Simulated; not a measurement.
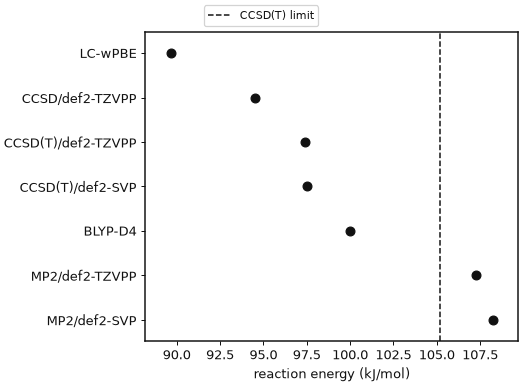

Electronic reaction energy of InHSBrF ([F][In]([SH])[Br]) + H₂ ([H][H]) → InH₂SF ([F][InH][SH]) + HBr (Br) (SMILES in brackets) at several levels (functionals in def2-TZVPP unless a basis is named), isolated molecules at PBE0-D4 triple-zeta geometries, minima by their frequencies, no zero-point or thermal terms. The line is frozen-core CCSD(T) at the basis limit (MP2 extrapolated from triple and quadruple zeta, plus CCSD(T) less MP2 in a smaller set). No dispersion term is added to LC-wPBE. The distance of CCSD/def2-TZVPP, CCSD(T)/def2-TZVPP, CCSD(T)/def2-SVP, MP2/def2-TZVPP and MP2/def2-SVP to the limit includes basis error. Core potentials past Kr. The limit lies 7.8 kJ/mol from CCSD(T)/def2-TZVPP, so the line itself is uncertain by a part of that.

Which level comes closest to the line (CCSD(T) limit), and which misses most?

Answer. Closest MP2/def2-TZVPP (107.2 kJ/mol), against 105.2 kJ/mol; farthest LC-wPBE (89.7 kJ/mol).

What do zero-point energy and temperature add?

Answer. Zero-point change 3.3 kJ/mol; at 298.15 K and 1 bar the CCSD(T) limit plus thermal terms gives an enthalpy of reaction of 104.7 and a free energy of 99.2 kJ/mol (harmonic PBE0-D4 modes, ideal gas).

Note: no scalar relativity up to krypton; outer-core shells are correlated without core-valence functions, which makes the correlated values less sure; spin-orbit coupling is left out, and with In it can shift these values.
